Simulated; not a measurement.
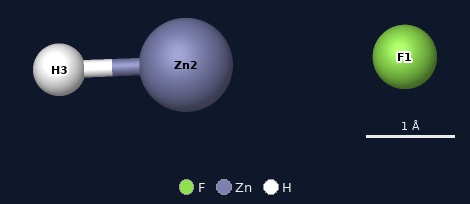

The structure (ball-and-stick view, seen at an oblique angle; atoms are numbered from 1 in the order of the input). Sticks mark near contacts. Bond lengths as drawn: H–Zn 1.45 Å.

Run report: ZnHF, single-point calculation

The run: single-point calculation of ZnHF. Method and program: B3LYP/STO-3G, RKS.

A bond length was changed on purpose from its optimised value.

**Input file**
```yaml
crystal:
  periodic: [false, false, false]
  atoms:
    - {symbol: F, position_ang: [-1.934240, 1.130992, -0.930291]}
    - {symbol: Zn, position_ang: [0.059230, -0.032330, 0.028750]}
    - {symbol: H, position_ang: [1.210540, -0.710900, 0.581870]}
basis:
  gaussian: {orbitals: STO-3G}
hamiltonian: {xc: {name: B3LYP}}
accuracy: high
```

Launched with:
```bash
dft run molecule.yaml --threads 1 --pin off --max-ram 2610MiB --events-out events.jsonl --progress --plain --runs-dir runs
```

**Output**
```
Functional definition: B3LYP
  name "B3LYP"
  parameter a0 = 0.2
  parameter ax = 0.72
  parameter ac = 0.81
  exchange = (1 - a0 - ax)*slater_x + ax*b88_x + a0*exact_x
  correlation = (1 - ac)*vwn_rpa_c + ac*lyp_c
317 factors; integrals over basis functions are off by at most 1.4e-7 eV
mean field evaluation 1: about -50132.3935 eV, gradient 1.1e2 eV
mean field evaluation 2: about -50176.3778 eV, gradient 6.9e1 eV
mean field evaluation 4: about -50512.2704 eV, gradient 6.7e1 eV
mean field evaluation 8: about -50525.7816 eV, gradient 3.2e1 eV
mean field evaluation 16: about -50541.9186 eV, gradient 1.1e-1 eV
mean field evaluation 32: about -50541.8452 eV, gradient 6.2e-5 eV
mean field evaluation 64: about -50538.9735 eV, gradient 2.9e0 eV
mean field evaluation 96: about -50541.8452 eV, gradient 1.3e-2 eV
mean field evaluation 128: about -50541.8452 eV, gradient 6.7e-4 eV
mean field evaluation 160: about -50539.4707 eV, gradient 2.0e1 eV
mean field evaluation 192: about -50541.8452 eV, gradient 1.1e-2 eV
mean field evaluation 224: about -50541.8452 eV, gradient 2.1e-3 eV
mean field evaluation 256: about -50541.8452 eV, gradient 7.3e-2 eV
mean field -50541.84521020 eV, -1857.3785529817 hartree, gradient 2.8e-8 eV, S^2 0.000000; 4 other end points of the search recorded, 0 dependent functions left out
reference -50541.84523373 eV, -1857.3785538465 hartree; 20, 20 occupied and 4, 4 virtual orbitals, 317 factors
Total energy: -50541.84523373 eV, -1857.3785538465 hartree
```

**Key numbers**

| quantity | value |
| --- | --- |
| outcome | converged |
| total energy | −1857.378554 hartree |
| basis functions | 24 |
| SCF solution under orbital rotations | stable |
| hardware | 1 thread of Arm Neoverse V2, 24 GiB of memory available, shared host |
| wall time | 68 s |
| peak memory | 0.1 GiB |
